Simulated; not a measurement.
# LuHfO2: what a guessed cell relaxes into

The task: take a trial cell of LuHfO2 to zero force and stress.

Computed with an electronic-structure code (DFT PBE, scalar-relativistic, plane waves, PAW, unless a step's input says otherwise).

## (1) Starting point

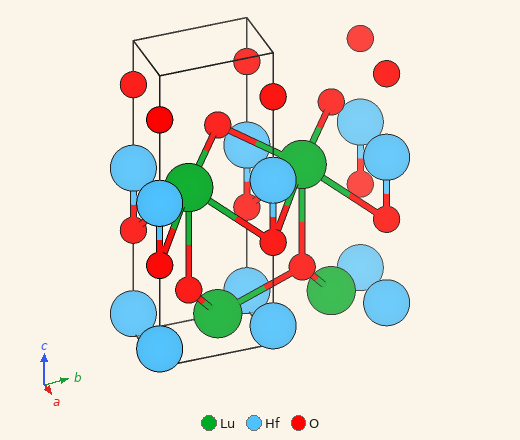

The starting structure, seen slightly off an axis (lutetium green, hafnium blue, oxygen red). 1×2×1 cells are drawn. Atoms on the faces are drawn again on the opposite ones.

As a file:

```
CELL_PARAMETERS angstrom
4.26646 0.00000 0.00000
-2.13323 3.69487 0.00000
0.00000 0.00000 8.61452
ATOMIC_POSITIONS crystal
Lu 0.33333 0.66667 0.04967
Lu 0.66667 0.33333 0.54967
Hf 0.00000 0.00000 0.06206
Hf 0.00000 0.00000 0.56206
O 0.33333 0.66667 0.69781
O 0.66667 0.33333 0.19781
O 0.00000 0.00000 0.34883
O 0.00000 0.00000 0.84883
```

The cell is invented: random cell by space group and Wyckoff sites (P6_3mc, No. 186). Lengths come from tabulated atomic sizes and are only a guess.

## (2) Probe: one point on a coarse mesh

File input.yaml:

```yaml
crystal:
  lattice:
    - [4.26646499, 0.0, 0.0]
    - [-2.13323249, 3.69486706, 0.0]
    - [0.0, 0.0, 8.6145207]
  atoms:
    - { symbol: Lu, position: [0.33333333, 0.66666667, 0.04967308] }
    - { symbol: Lu, position: [0.66666667, 0.33333333, 0.54967308] }
    - { symbol: Hf, position: [0.0, 0.0, 0.06205659] }
    - { symbol: Hf, position: [0.0, 0.0, 0.56205659] }
    - { symbol: O, position: [0.33333333, 0.66666667, 0.69781493] }
    - { symbol: O, position: [0.66666667, 0.33333333, 0.19781493] }
    - { symbol: O, position: [0.0, 0.0, 0.34883077] }
    - { symbol: O, position: [0.0, 0.0, 0.84883077] }
basis:
  ecutwfc: 420
kpoints:
  mp_grid: { grid: [6, 6, 2] }
hamiltonian:
  xc: pbe
scf:
  occupations: { method: gaussian, width: 0.1 }
  lower_state_search: "off"
output:
  forces: true
  stress: true
  eigenvalues: true
```

Command:

```
dft run input.yaml --threads 1 --pin off --max-ram 2560MiB --backend cpu --events-out ev --progress --plain --runs-dir out
```

Output, shortened:

```text
[...]
SCF converged after 12 iterations
Free energy (F): -63166.827304 eV
[...]
E sigma→0 (E₀):  -63166.803444 eV
Entropy (-TS):   -0.047719 eV (-5.965 meV/atom)
Fermi energy:    13.812381 eV
[...]
--- Forces (eV/Å), atoms counted from 1 ---
  atom   1  Lu    -0.00000000    -0.00000000    -1.65273791
  atom   2  Lu     0.00000000     0.00000000    -1.65273791
  atom   3  Hf     0.00000000     0.00000000     4.35801876
  atom   4  Hf    -0.00000000    -0.00000000     4.35801876
  atom   5  O      0.00000000     0.00000000    -1.79527091
  atom   6  O     -0.00000000    -0.00000000    -1.79527091
  atom   7  O     -0.00000000     0.00000000    -0.91021082
  atom   8  O      0.00000000    -0.00000000    -0.91021082
[...]
--- Stress (GPa, compression-positive) ---
       24.676416       0.000000      -0.000000
        0.000000      24.676416       0.000000
        0.000000      -0.000000     -12.989099
  P = ⅓ Tr σ = 12.1212 GPa (121.212 kbar)
--- Band table (eV; the first three rows and the last of 14) ---
[...]
```

Wall time 14 s (1 thread of Intel Xeon at 2.60GHz (Ice Lake), shared host); peak memory 0.5 GiB.

The probe gives pressure 12.1 GPa, largest force 4.36 eV/Å, gap on this mesh none (metal). A guess like this is first relaxed loosely on the coarse mesh.

## (3) A loose first relaxation

Edit input.yaml of step 2 so:

```diff
@@ -27 +27,6 @@
   eigenvalues: true
+relax:
+  adjacent_minimum: "off"
+  f_tol: 0.04
+  max_steps: 70
+  cell: { stress_tol: 0.4 }
```

Command:

```
dft run input.yaml --threads 1 --pin off --max-ram 2560MiB --backend cpu --events-out ev --progress --plain --runs-dir out
```

Output:

```text
Warning: RAYON_NUM_THREADS=1 ignored (pool sized by the plan → 1); use --threads N
Engine: dft, x86_64-unknown-linux-gnu
Pseudopotentials: kind: paw
Pseudopotential: Lu, paw, valence charge 25, recommended cutoff 420 eV (normal), Lu.paw
Pseudopotential: Hf, paw, valence charge 26, recommended cutoff 420 eV (normal), Hf.paw
Pseudopotential: O, paw, valence charge 6, recommended cutoff 420 eV (normal), O.paw
Functional definition: PBE
  parameter kappa = 0.804
  parameter beta = 0.06672455060314922
  exchange = pbe_x(kappa = kappa, mu = beta*pi^2/3)
  correlation = pbe_c(beta = beta)
Crystal: 8 atoms, lattice volume = 135.799 Å³
Basis set: ecut = 420 eV, 2651 PW (Γ), exchange–correlation on 60×60×120 points (8 copies of the dense FFT grid, shifted against one another)
Bands: 76, of which v1, the nominal top of the filled ones, is band 63 counted from 1 (62 counted from 0)
Symmetry: 12 space group operations
Space group: P63mc (ITA 186), of the structure as read, at distance tolerance 5.1e-5 Å
k-points: 14 of 72
Non-local potential: Lu, projectors of the file, l = 0: 3, l = 1: 2, l = 2: 2, l = 3: 3
Non-local potential: Hf, projectors of the file, l = 0: 3, l = 1: 2, l = 2: 2, l = 3: 3
Non-local potential: O, projectors of the file, l = 0: 2, l = 1: 2, l = 2: 1
PAW form: soft (Blöchl's): semilocal exchange-correlation on the pseudo side does not see the compensation charge
PAW one-centre angular grid: Lu, 590 points (default); XC on 64 Gauss nodes
PAW one-centre angular grid: Hf, 590 points (default); XC on 64 Gauss nodes
PAW one-centre angular grid: O, 110 points (default); XC on 64 Gauss nodes
Initial density: superposition of atomic densities (neutral atoms: chi_scale 0, normalization atom), corrected by the library's trained network
Initial wavefunctions: pseudopotential atomic-orbital guess
Functional: x = pbe(κ = 0.804, μ = 0.2195149727645171), c = pbe(β = 0.06672455060314922)
SCF iter   1: F=—  HF=-63166.889666 eV  |F-HF|=—  |Δ(HF+E_count)|=         —  Δρ=1.54e-2  dr2=4.40e-1  ethr=1.77e-3  ⟨swp⟩=5.3  Hψ=4588  notcnv=0
preconditioner: auto → LDOS  [metal: Δε(μ)=0.031 eV  Ē_g=14.546 eV  σ=0.100 eV  W_gap=0.17  n_scr=36 (ndim 8)  ℏωp=34.6 eV  f_vac=0.129  D(μ)=11.37/eV (n_scr^D=136)  β→1.0]
SCF iter   2: F=—  HF=-63166.851628 eV  |F-HF|=—  |Δ(HF+E_count)|=   3.80e-2  Δρ=9.68e-3  dr2=9.31e-2  ethr=3.49e-4  ⟨swp⟩=3.0  Hψ=2294  notcnv=0  defer=60
SCF iter   3: F=—  HF=-63166.835547 eV  |F-HF|=—  |Δ(HF+E_count)|=   1.61e-2  Δρ=4.30e-3  dr2=2.77e-2  ethr=7.39e-5  ⟨swp⟩=3.1  Hψ=2176  notcnv=0  defer=60
SCF iter   4: F=—  HF=-63166.830319 eV  |F-HF|=—  |Δ(HF+E_count)|=   5.23e-3  Δρ=2.78e-3  dr2=1.33e-2  ethr=2.20e-5  ⟨swp⟩=2.9  Hψ=2168  notcnv=0  defer=60
SCF iter   5: F=—  HF=-63166.827349 eV  |F-HF|=—  |Δ(HF+E_count)|=   2.97e-3  Δρ=7.34e-4  dr2=9.26e-4  ethr=1.05e-5  ⟨swp⟩=2.0  Hψ=1821  notcnv=0  defer=60
SCF iter   6: F=—  HF=-63166.827394 eV  |F-HF|=—  |Δ(HF+E_count)|=   4.47e-5  Δρ=2.66e-4  dr2=7.49e-5  ethr=7.35e-7  ⟨swp⟩=2.0  Hψ=1865  notcnv=0  defer=60
SCF iter   7: F=—  HF=-63166.827302 eV  |F-HF|=—  |Δ(HF+E_count)|=   9.21e-5  Δρ=8.66e-5  dr2=9.50e-6  ethr=5.94e-8  ⟨swp⟩=2.0  Hψ=1895  notcnv=0  defer=60
SCF iter   8: F=—  HF=-63166.827304 eV  |F-HF|=—  |Δ(HF+E_count)|=   1.95e-6  Δρ=4.84e-5  dr2=3.56e-6  ethr=7.54e-9  ⟨swp⟩=2.9  Hψ=2164  notcnv=0  defer=60
SCF iter   9: F=—  HF=-63166.827304 eV  |F-HF|=—  |Δ(HF+E_count)|=   5.10e-7  Δρ=3.01e-5  dr2=1.81e-6  ethr=2.83e-9  ⟨swp⟩=2.0  Hψ=1833  notcnv=0  defer=60
SCF iter  10: F=—  HF=-63166.827304 eV  |F-HF|=—  |Δ(HF+E_count)|=   8.70e-8  Δρ=1.86e-5  dr2=6.99e-7  ethr=1.43e-9  ⟨swp⟩=2.8  Hψ=1789  notcnv=0  defer=60
SCF iter  11: F=—  HF=-63166.827304 eV  |F-HF|=—  |Δ(HF+E_count)|=   1.23e-7  Δρ=8.71e-6  dr2=1.36e-7  ethr=5.55e-10  ⟨swp⟩=2.3  Hψ=1466  notcnv=0  defer=60
SCF iter  12: F=-63166.827304 eV  HF=-63166.827304 eV  |F-HF|=2.24e-9  |Δ(HF+E_count)|=   1.10e-8  Δρ=2.74e-6  dr2=9.56e-9  ethr=7.94e-11  ⟨swp⟩=13.3  Hψ=6117  notcnv=0
SCF 1 converged in 12 iterations: F = -63166.827304 eV  dr2 = 9.56e-9
relax step   1: F+E_penalty+E_count = -63166.82730392 eV  Δ(F+E_penalty+E_count) = +0.000e0 eV  max|allowed force component| = 4.358e0 eV/Å  Δτ_max = 0.0000 Å  P = +12.121 GPa  Ω = 135.799 Å³  (12 SCF iters, dr2 threshold 1.00e-7 eV, accepted)
[... from here on, the SCF cycles and remarks between the steps are left out ...]
relax step   2: F+E_penalty+E_count = -63170.94394825 eV  Δ(F+E_penalty+E_count) = -4.117e0 eV  max|allowed force component| = 4.115e0 eV/Å  Δτ_max = 0.1840 Å  P = +6.868 GPa  Ω = 142.864 Å³  energy of the carried Pulay correction = -1.788e-2 eV  (11 SCF iters, dr2 threshold 8.00e-7 eV, accepted)
relax step   3: F+E_penalty+E_count = -63173.79715340 eV  Δ(F+E_penalty+E_count) = -2.853e0 eV  max|allowed force component| = 3.234e0 eV/Å  Δτ_max = 0.1958 Å  P = +4.098 GPa  Ω = 145.350 Å³  energy of the carried Pulay correction = -2.395e-2 eV  (11 SCF iters, dr2 threshold 8.00e-7 eV, accepted)
relax step   4: F+E_penalty+E_count = -63175.77868399 eV  Δ(F+E_penalty+E_count) = -1.982e0 eV  max|allowed force component| = 2.974e0 eV/Å  Δτ_max = 0.1960 Å  P = +2.620 GPa  Ω = 145.727 Å³  energy of the carried Pulay correction = -2.487e-2 eV  (11 SCF iters, dr2 threshold 8.00e-7 eV, accepted)
relax step   5: F+E_penalty+E_count = -63177.66855974 eV  Δ(F+E_penalty+E_count) = -1.890e0 eV  max|allowed force component| = 3.051e0 eV/Å  Δτ_max = 0.1956 Å  P = -0.100 GPa  Ω = 145.095 Å³  energy of the carried Pulay correction = -2.333e-2 eV  (11 SCF iters, dr2 threshold 8.00e-7 eV, accepted)
relax step   6: F+E_penalty+E_count = -63179.64065611 eV  Δ(F+E_penalty+E_count) = -1.972e0 eV  max|allowed force component| = 2.300e0 eV/Å  Δτ_max = 0.1956 Å  P = -3.095 GPa  Ω = 143.312 Å³  energy of the carried Pulay correction = -1.898e-2 eV  (11 SCF iters, dr2 threshold 8.00e-7 eV, accepted)
relax step   7: F+E_penalty+E_count = -63182.09228516 eV  Δ(F+E_penalty+E_count) = -2.452e0 eV  max|allowed force component| = 1.339e0 eV/Å  Δτ_max = 0.1698 Å  P = -5.705 GPa  Ω = 134.124 Å³  energy of the carried Pulay correction = +4.377e-3 eV  (8 SCF iters, dr2 threshold 8.00e-7 eV, accepted)
relax step   8: F+E_penalty+E_count = -63183.75743160 eV  Δ(F+E_penalty+E_count) = -1.665e0 eV  max|allowed force component| = 6.253e-1 eV/Å  Δτ_max = 0.1115 Å  P = -4.455 GPa  Ω = 124.784 Å³  energy of the carried Pulay correction = +2.981e-2 eV  (10 SCF iters, dr2 threshold 8.00e-7 eV, accepted)
relax step   9: F+E_penalty+E_count = -63184.77927946 eV  Δ(F+E_penalty+E_count) = -1.022e0 eV  max|allowed force component| = 4.693e-1 eV/Å  Δτ_max = 0.0546 Å  P = -0.299 GPa  Ω = 116.370 Å³  energy of the carried Pulay correction = +5.434e-2 eV  (11 SCF iters, dr2 threshold 8.00e-7 eV, accepted)
relax step  10: F+E_penalty+E_count = -63185.14102764 eV  Δ(F+E_penalty+E_count) = -3.617e-1 eV  max|allowed force component| = 4.073e-1 eV/Å  Δτ_max = 0.0569 Å  P = -1.105 GPa  Ω = 117.105 Å³  energy of the carried Pulay correction = +5.213e-2 eV  (8 SCF iters, dr2 threshold 8.00e-7 eV, accepted)
relax step  11: F+E_penalty+E_count = -63185.27548756 eV  Δ(F+E_penalty+E_count) = -1.345e-1 eV  max|allowed force component| = 4.207e-1 eV/Å  Δτ_max = 0.0929 Å  P = +1.009 GPa  Ω = 117.837 Å³  energy of the carried Pulay correction = +4.994e-2 eV  (7 SCF iters, dr2 threshold 8.00e-7 eV, accepted)
relax step  12: F+E_penalty+E_count = -63185.31361878 eV  Δ(F+E_penalty+E_count) = -3.813e-2 eV  max|allowed force component| = 4.668e-1 eV/Å  Δτ_max = 0.0385 Å  P = +0.361 GPa  Ω = 119.174 Å³  energy of the carried Pulay correction = +4.598e-2 eV  (7 SCF iters, dr2 threshold 8.00e-7 eV, accepted)
relax step  13: F+E_penalty+E_count = -63185.39113166 eV  Δ(F+E_penalty+E_count) = -7.751e-2 eV  max|allowed force component| = 2.149e-1 eV/Å  Δτ_max = 0.0754 Å  P = +3.092 GPa  Ω = 118.122 Å³  energy of the carried Pulay correction = +4.909e-2 eV  (8 SCF iters, dr2 threshold 8.00e-7 eV, accepted)
relax step  14: F+E_penalty+E_count = -63185.52257155 eV  Δ(F+E_penalty+E_count) = -1.314e-1 eV  max|allowed force component| = 7.179e-2 eV/Å  Δτ_max = 0.0856 Å  P = -0.799 GPa  Ω = 122.708 Å³  energy of the carried Pulay correction = +3.571e-2 eV  (8 SCF iters, dr2 threshold 8.00e-7 eV, accepted)
relax step  15: F+E_penalty+E_count = -63185.65121279 eV  Δ(F+E_penalty+E_count) = -1.286e-1 eV  max|allowed force component| = 3.540e-1 eV/Å  Δτ_max = 0.0871 Å  P = +0.266 GPa  Ω = 123.224 Å³  energy of the carried Pulay correction = +3.424e-2 eV  (8 SCF iters, dr2 threshold 8.00e-7 eV, accepted)
relax step  16: F+E_penalty+E_count = -63183.80900565 eV  Δ(F+E_penalty+E_count) = +1.842e0 eV  max|allowed force component| = 1.148e0 eV/Å  Δτ_max = 0.0971 Å  P = +33.858 GPa  Ω = 105.726 Å³  energy of the carried Pulay correction = +8.783e-2 eV  (11 SCF iters, dr2 threshold 8.00e-7 eV, rejected (line search))
relax step  17: F+E_penalty+E_count = -63185.64884208 eV  Δ(F+E_penalty+E_count) = +2.371e-3 eV  max|allowed force component| = 2.177e-1 eV/Å  Δτ_max = 0.0294 Å  P = -0.741 GPa  Ω = 123.843 Å³  energy of the carried Pulay correction = +3.247e-2 eV  (12 SCF iters, rejected (line search))
relax step  18: F+E_penalty+E_count = -63185.66363606 eV  Δ(F+E_penalty+E_count) = -1.242e-2 eV  max|allowed force component| = 6.989e-2 eV/Å  Δτ_max = 0.0134 Å  P = -0.376 GPa  Ω = 123.308 Å³  energy of the carried Pulay correction = +3.400e-2 eV  (11 SCF iters, accepted)
relax step  19: F+E_penalty+E_count = -63185.66525815 eV  Δ(F+E_penalty+E_count) = -1.622e-3 eV  max|allowed force component| = 1.042e-3 eV/Å  Δτ_max = 0.0071 Å  P = -0.017 GPa  Ω = 123.130 Å³  energy of the carried Pulay correction = +3.450e-2 eV  (7 SCF iters, dr2 threshold 5.68e-7 eV, accepted)
relax step  20: F+E_penalty+E_count = -63186.18256674 eV  Δ(F+E_penalty+E_count) = -5.173e-1 eV  max|allowed force component| = 5.591e-2 eV/Å  Δτ_max = 0.0000 Å  P = +3.841 GPa  Ω = 123.130 Å³  stress off target by 1.11e1 GPa  SCF on the basis re-selected at this cell (its energy is not comparable with the rows above)  (9 SCF iters)
relax step  21: F+E_penalty+E_count = -63186.38200376 eV  Δ(F+E_penalty+E_count) = -1.994e-1 eV  max|allowed force component| = 2.173e-1 eV/Å  Δτ_max = 0.0391 Å  P = +2.758 GPa  Ω = 125.429 Å³  energy of the carried Pulay correction = -6.390e-3 eV  (7 SCF iters, dr2 threshold 8.00e-7 eV, accepted)
relax step  22: F+E_penalty+E_count = -63186.54300951 eV  Δ(F+E_penalty+E_count) = -1.610e-1 eV  max|allowed force component| = 1.599e-1 eV/Å  Δτ_max = 0.0228 Å  P = +1.178 GPa  Ω = 128.550 Å³  energy of the carried Pulay correction = -1.487e-2 eV  (7 SCF iters, dr2 threshold 8.00e-7 eV, accepted)
relax step  23: F+E_penalty+E_count = -63186.55668312 eV  Δ(F+E_penalty+E_count) = -1.367e-2 eV  max|allowed force component| = 7.051e-2 eV/Å  Δτ_max = 0.0185 Å  P = -1.022 GPa  Ω = 131.819 Å³  energy of the carried Pulay correction = -2.355e-2 eV  (7 SCF iters, dr2 threshold 8.00e-7 eV, accepted)
relax step  24: F+E_penalty+E_count = -63186.57250054 eV  Δ(F+E_penalty+E_count) = -1.582e-2 eV  max|allowed force component| = 2.121e-2 eV/Å  Δτ_max = 0.0154 Å  P = -0.024 GPa  Ω = 130.376 Å³  energy of the carried Pulay correction = -1.971e-2 eV  (7 SCF iters, dr2 threshold 8.00e-7 eV, accepted)
relax step  25: F+E_penalty+E_count = -63186.63167664 eV  Δ(F+E_penalty+E_count) = -5.918e-2 eV  max|allowed force component| = 2.589e-2 eV/Å  Δτ_max = 0.0000 Å  P = +0.550 GPa  Ω = 130.376 Å³  stress off target by 1.42e0 GPa  SCF on the basis re-selected at this cell (its energy is not comparable with the rows above)  (7 SCF iters)
relax step  26: F+E_penalty+E_count = -63186.63595635 eV  Δ(F+E_penalty+E_count) = -4.280e-3 eV  max|allowed force component| = 2.746e-2 eV/Å  Δτ_max = 0.0060 Å  P = +0.217 GPa  Ω = 131.114 Å³  energy of the carried Pulay correction = -1.895e-3 eV  (7 SCF iters, dr2 threshold 8.00e-7 eV, accepted)
relax step  27: F+E_penalty+E_count = -63186.63773253 eV  Δ(F+E_penalty+E_count) = -1.776e-3 eV  max|allowed force component| = 2.796e-2 eV/Å  Δτ_max = 0.0000 Å  P = +0.222 GPa  Ω = 131.114 Å³  stress off target by 2.68e-1 GPa  SCF on the basis re-selected at this cell (its energy is not comparable with the rows above)  (5 SCF iters)
basis re-selected at this cell: Δ(F+E_penalty+E_count) = -1.776e-3 eV, ΔP = +0.005 GPa vs the last step (what re-selecting the basis moved, of the pressure what is left beyond the Pulay correction that the steps carried, after the strain that the cell walked since its last selection, with what the two solves' SCF thresholds leave and, on support functions, any second-order correction that the steps lacked; it is no measure of the basis error at this ecutwfc). The dense FFT grid was sized anew with the basis: this SCF ran on 24×24×81 points, the steps before it on 24×24×80, so part of this shift can come from that change (see relax.cell in the input reference). This SCF's stress stands 2.68e-1 GPa from its target on what of the cell is left free (relax.cell.stress_tol is 4.00e-1 GPa) and its largest allowed force component is 2.80e-2 eV/Å (relax.f_tol is 4.00e-2 eV/Å): within both
SCF converged after 5 iterations
Free energy (F): -63186.637733 eV
Harris-Foulkes:  -63186.637733 eV  (|F-HF|=3.90e-9)
Internal energy: -63186.617810 eV  (E = F + TS)
E sigma→0 (E₀):  -63186.627771 eV
Entropy (-TS):   -0.019922 eV (-2.490 meV/atom)
Fermi energy:    15.664234 eV
--- Per-component energies (eV) ---
  E_band       = -71.050823
  E_kinetic    = 2383.154420
  E_local      = -26144.976800  (includes V_loc(G=0)·N_el)
  E_nonlocal   = -1143.480406
  E_hartree    = 11422.891825
  E_xc         = -1330.964816
  E_vxc        = -1424.944976  (∫ρ·V_xc dr)
  E_paw        = -29234.048447  (= ΣΔE_a)
  E_vpaw       = 3413.400003  (= ΣTr[D̂ρ^β])
  E_aug_tail   = 0.009864  (compensation charges beyond the density's cutoff)
  E_ewald      = -19139.203449
  E_smearing   = -0.019922  (= −TS)
  E_closure    = -0.000000  (closes the sum)
  Σ components = -63186.637733   (vs F -63186.637733, Δ=0.00e0)
--- Forces (eV/Å), atoms counted from 1 ---
  atom   1  Lu     0.00000000     0.00000000    -0.02430734
  atom   2  Lu     0.00000000    -0.00000000    -0.02430734
  atom   3  Hf     0.00000000     0.00000000    -0.00895893
  atom   4  Hf     0.00000000    -0.00000000    -0.00895893
  atom   5  O     -0.00000000     0.00000000     0.00529915
  atom   6  O      0.00000000     0.00000000     0.00529915
  atom   7  O      0.00000000     0.00000000     0.02795423
  atom   8  O      0.00000000     0.00000000     0.02795423
  max |Σ_I F_I| component: 2.58e-5 eV/Å
--- Stress (GPa, compression-positive) ---
        0.199122       0.000000      -0.000000
        0.000000       0.199122       0.000000
       -0.000000       0.000000       0.268173
  P = ⅓ Tr σ = 0.2221 GPa (2.221 kbar)
--- Band table (eV; the first three rows and the last of 14) ---
  k-point 0: bands = ["-47.5886", "-47.5886", "-41.2616", "-41.2616", "-16.3366", "-16.3333", "-16.2246", "-16.2246", "-16.2246", "-16.2246", "-12.1055", "-12.0927", "-11.8379", "-11.8379", "-11.8377", "-11.8377", "-5.4352", "-5.4073", "-4.4191", "-4.4163", "2.4785", "2.4798", "2.4951", "2.4951", "2.4951", "2.4951", "2.5150", "2.5150", "2.5150", "2.5150", "2.5853", "2.5853", "2.6174", "2.6174", "8.1229", "8.1229", "8.1251", "8.1251", "8.4641", "8.6272", "9.3120", "9.3120", "9.3175", "9.3175", "9.5544", "9.9325", "10.0085", "10.0150", "10.0447", "10.0447", "10.0462", "10.0462", "10.0843", "10.0917", "10.0917", "10.2221", "10.3899", "10.3899", "10.3992", "10.3992", "12.5053", "14.3108", "15.6721", "16.4624", "17.2171", "17.2171", "17.3468", "17.7516", "17.7516", "18.4373", "18.6072", "18.6072", "19.3496", "19.3496", "19.4776", "19.7615"]
[... 3 lines left out ...]
--- Relaxed structure (24 steps of the walk, 22 accepted, 3 SCFs on fresh bases) ---
  F+E_penalty+E_count = -63186.63773253 eV   max|allowed force component| = 2.796e-2 eV/Å   (the final SCF, on the basis selected at the relaxed cell)
  cell:  # Å, volume = 131.1136 Å³
    - [3.54411171426105, -2.3979967394746255e-9, -1.7051844130552356e-33]
    - [-1.7720558550537986, 3.069290779599083, -7.036593226379736e-35]
    - [-3.4429783147284025e-33, -2.151861446705251e-33, 12.053200028972084]
  atoms:
    - { symbol: Lu, position: [0.3333333333333334, 0.6666666666666667, -0.10440755647227667] }
    - { symbol: Lu, position: [0.6666666666666667, 0.3333333333333334, 0.3955924435277232] }
    - { symbol: Hf, position: [-3.6455036830157402e-34, 4.59849149528242e-33, 0.15186250917508318] }
    - { symbol: Hf, position: [7.569874016642237e-34, -4.5189473790150624e-33, 0.651862509175083] }
    - { symbol: O, position: [0.3333333333333334, 0.6666666666666667, 0.6433378795321332] }
    - { symbol: O, position: [0.6666666666666667, 0.3333333333333334, 0.1433378795321331] }
    - { symbol: O, position: [-2.166314134311527e-33, 3.253707251981406e-34, 0.46758253776506054] }
    - { symbol: O, position: [1.8302730102299244e-33, 6.370316331770848e-34, 0.9675825377650605] }
```

Run time: 7.4 min. Hardware: 1 thread of Intel Xeon at 2.60GHz (Ice Lake), shared host; peak memory 0.58 GiB.

Step by step:

```csv
step,E - E(step 1) (eV/cell),largest force component (eV/Å),pressure (GPa),volume (Å³)
1,0.0000,4.3581,12.12,135.80
2,-4.1166,4.1150,6.87,142.86
3,-6.9698,3.2345,4.10,145.35
4,-8.9514,2.9744,2.62,145.73
5,-10.8413,3.0505,-0.10,145.10
6,-12.8134,2.2998,-3.10,143.31
7,-15.2650,1.3389,-5.71,134.12
8,-16.9301,0.6253,-4.46,124.78
9,-17.9520,0.4693,-0.30,116.37
10,-18.3137,0.4073,-1.10,117.10
11,-18.4482,0.4207,1.01,117.84
12,-18.4863,0.4668,0.36,119.17
13,-18.5638,0.2149,3.09,118.12
14,-18.6953,0.0718,-0.80,122.71
15,-18.8239,0.3540,0.27,123.22
16,-16.9817,1.1480,33.86,105.73
17,-18.8215,0.2177,-0.74,123.84
18,-18.8363,0.0699,-0.38,123.31
19,-18.8380,0.0010,-0.02,123.13
20,-19.3553,0.0559,3.84,123.13
21,-19.5547,0.2173,2.76,125.43
22,-19.7157,0.1599,1.18,128.55
23,-19.7294,0.0705,-1.02,131.82
24,-19.7452,0.0212,-0.02,130.38
25,-19.8044,0.0259,0.55,130.38
26,-19.8087,0.0275,0.22,131.11
27,-19.8104,0.0280,0.22,131.11
```

Step 1 is the start. Steps 20, 25, 27 each repeat the geometry before them on a plane-wave basis chosen anew, so the energy can jump there without any move. Steps 16, 17 were tried and not accepted.

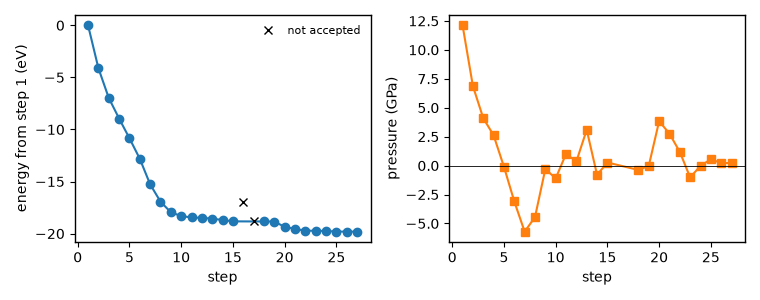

Energy and pressure along the relaxation.

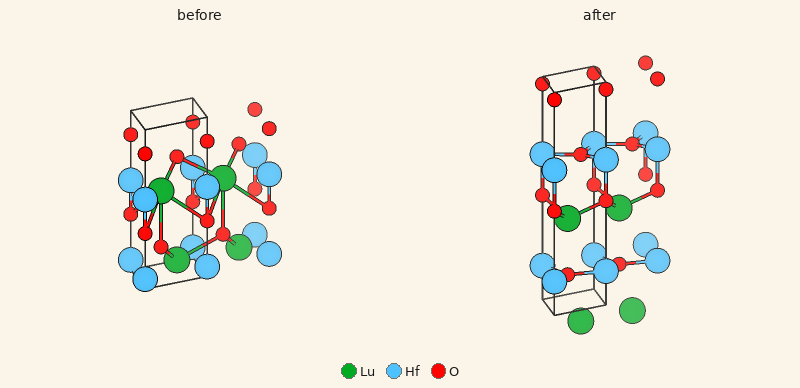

Before and after, at one scale.

|  | before | after | change |
| --- | --- | --- | --- |
| a (Å) | 4.266 | 3.544 | -16.9 % |
| b (Å) | 4.266 | 3.544 | -16.9 % |
| c (Å) | 8.615 | 12.053 | +39.9 % |
| volume (Å³/atom) | 16.97 | 16.39 | -3.5 % |
| shortest distance (Å) | 1.837 | 2.049 | +11.5 % |
| space group (0.01 Å) | P6_3mc | P6_3mc | same |

The run keeps the 12 symmetry operations of the start, so it could not have lowered the symmetry.

[end of part 1 of 2]
